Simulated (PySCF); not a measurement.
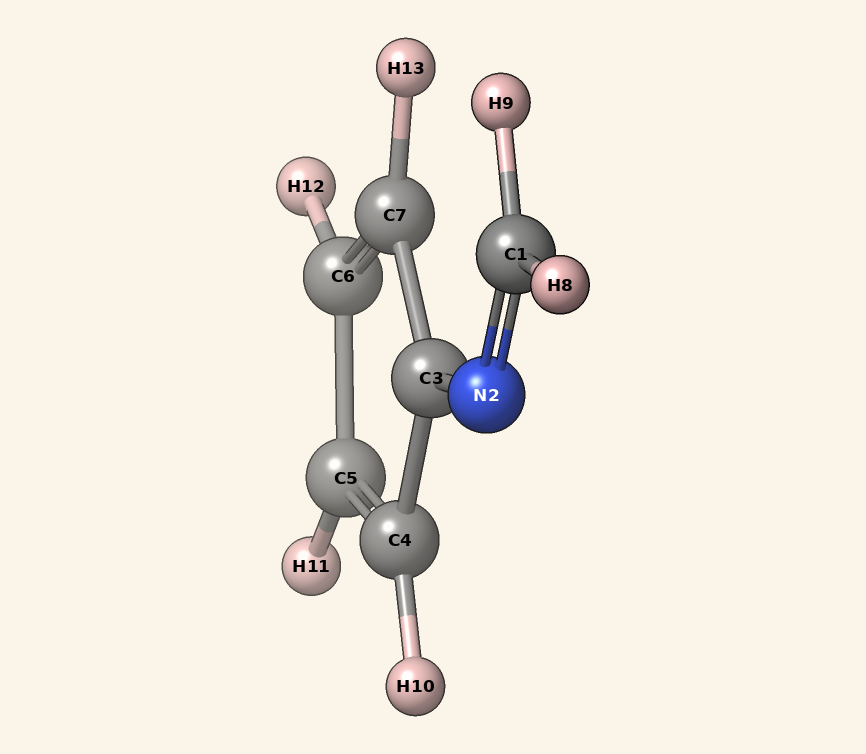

C3 lies behind N2. The molecule seen a little off the N2–C3 bond, N2 in front. Atoms fade into the background with distance from the viewer. Charge −1, singlet. The geometry was computed by an optimisation with GFN2-xTB. No frequency run is at hand to confirm it as a minimum.

What is the torsion angle C1–N2–C3–C4? The sign is positive where the front bond must turn clockwise to cover the back bond.

Answer. 180°, antiperiplanar (anti).

Timing: the PBE0/pcSseg-1 NMR shielding run behind this (13 atoms in its input) took 36 s on one thread of AMD EPYC 7R43, with a peak memory of 0.71 GiB. The host was shared, so the time is rough.
